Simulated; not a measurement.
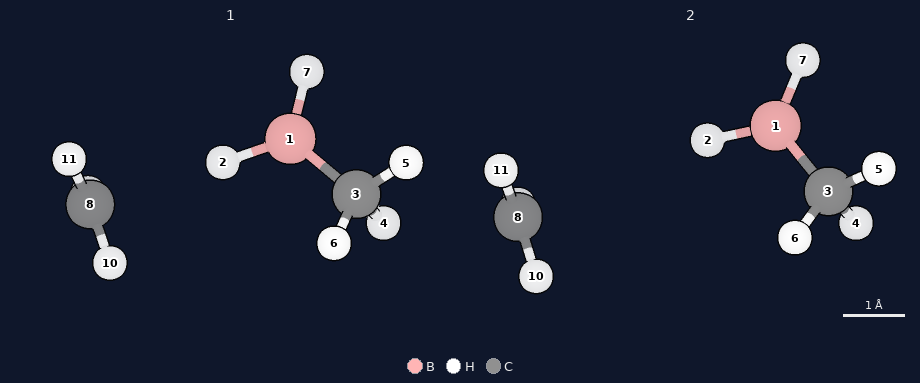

Two geometries of C2H8B (multiplicity 2), drawn at one scale. One is the start of a relaxation, the other its converged end. Style: ball-and-stick. Shown at a tilt.

These are results of UKS B3LYP/def2-SVP, not measurements. Settings: collinear spin; force threshold 0.03 eV/Å; at most 50 steps.

### Which of the two is the end point?

Structure 2 is the relaxed one. The run was meant to prepare an end point of a later path (reaction) calculation, from a guessed geometry; whether the relaxed structure still is that end point isn't judged here. The largest move after the best rigid fit is that of an H atom, 0.63 Å. By element the largest moves are H 0.63 Å, C 0.58 Å, B 0.47 Å. Some distances before and after: B–H 1.200 → 1.209 Å. After 10 accepted moves (13 points after the start) the energy has fallen by 7.29 kJ/mol. Largest force component: 0.34 eV/Å at the start, 0.02 eV/Å at the end. The line search rejected the trial steps at points 1, 10, 12 of the run, counted from 0.

Limits of the set-up: the start holds two separate molecules, 2.3 Å apart at their closest, whose relative position is a soft coordinate and is computed without a dispersion correction.

Cost: a run of the B3LYP/def2-SVP relaxation behind this (11 atoms in its input) took 57 s on 2 threads of Intel Xeon Platinum 8259CL (Skylake/Cascade Lake), with a peak memory of 0.2 GiB. The command was `dft run input.yaml --threads 2 --pin off --max-ram 3072MiB --backend cpu --events-out ev --progress --plain --runs-dir out`. The host was shared, and the program was a development build.
